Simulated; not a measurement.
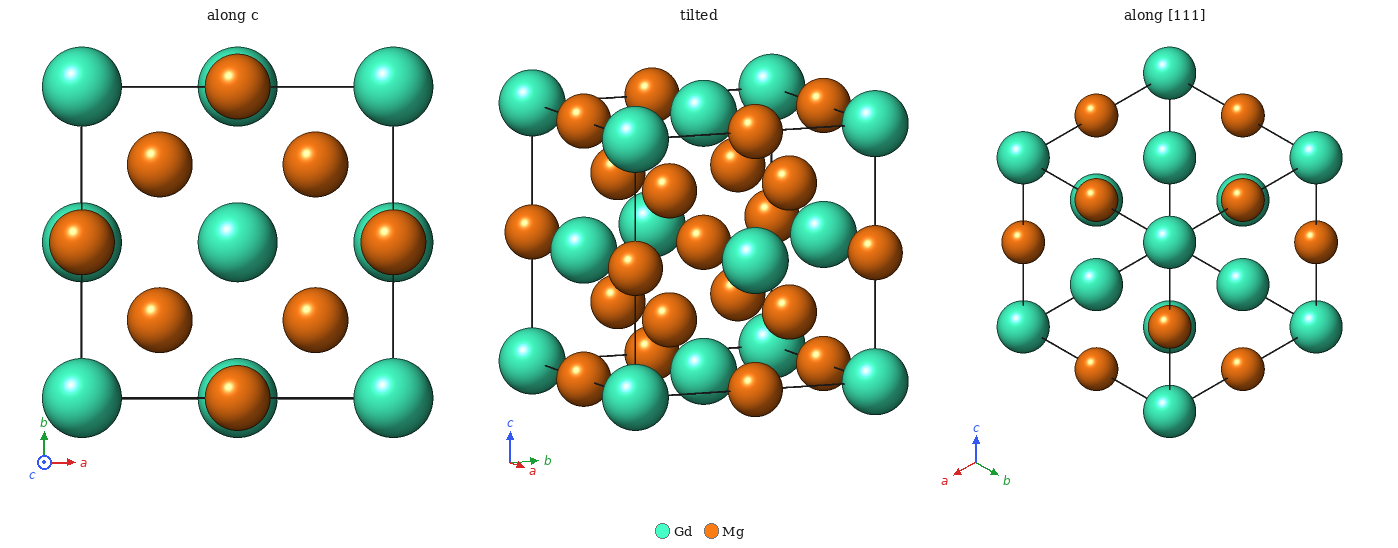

A spheres-only rendering, viewed along the c axis, slightly off an axis and along [111]. Thin lines show the conventional unit cell, with boundary atoms drawn in all their periodic places.

### Count the atoms and give the formula.

GdMg3. The cell holds 4 Gd, 12 Mg, counting shared atoms by their share.

### Lattice type?

Face-centred cubic.

### Name the prototype.

D0₃ (BiF₃ or Fe₃Al type).

The starting point was a structure type known for this compound. Earlier steps of the study, as a rule a relaxation of our own, may have changed the cell and positions, so they can lie some per cent off the listed ones. It went into a calculation with the program.

Cost: the run behind this (2 SCF iterations) took 2.4 min of wall time on 4 threads of Intel Xeon 6975P-C (Granite Rapids). Shared host; development build.
